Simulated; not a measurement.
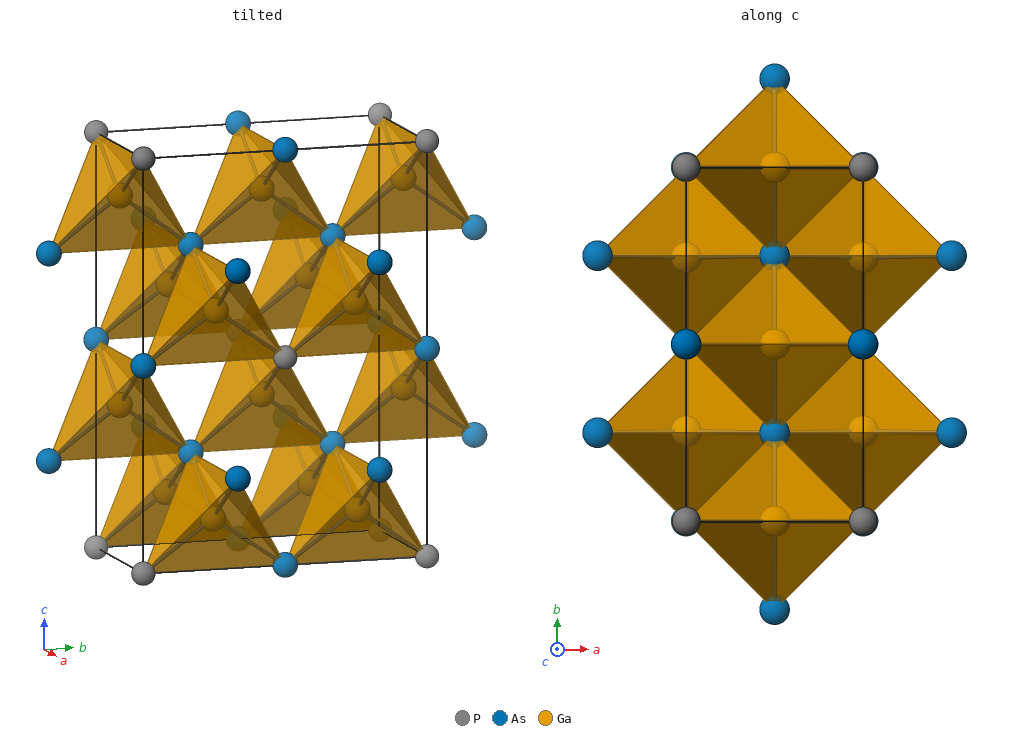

Polyhedral representation of a periodic structure, projected slightly off an axis and along the c axis. One conventional unit cell is framed, with atoms on its boundary repeated. Some atoms of the next cells are drawn as well.

Ga4As3P, space group Amm2 (No. 38), a = 3.97 Å, b = 7.94 Å, c = 11.22 Å, α = 90.00°, β = 90.00°, γ = 90.00°.

The calculation used difference of finished runs, DFT, PBE0, plane waves, PAW, with a kinetic-energy cutoff of 420 eV.

Question: Is the electronic structure metallic or gapped?

Answer: A semiconductor at this level, with a gap of 2.31 eV.

The structure comes from a structure type filled with these elements by a generator (whether the compound takes this form wasn't checked). Earlier steps of the study, as a rule a relaxation of our own, may have changed the cell and positions, so they can lie some per cent off the listed ones. It was run through an electronic-structure code as a DFT input.
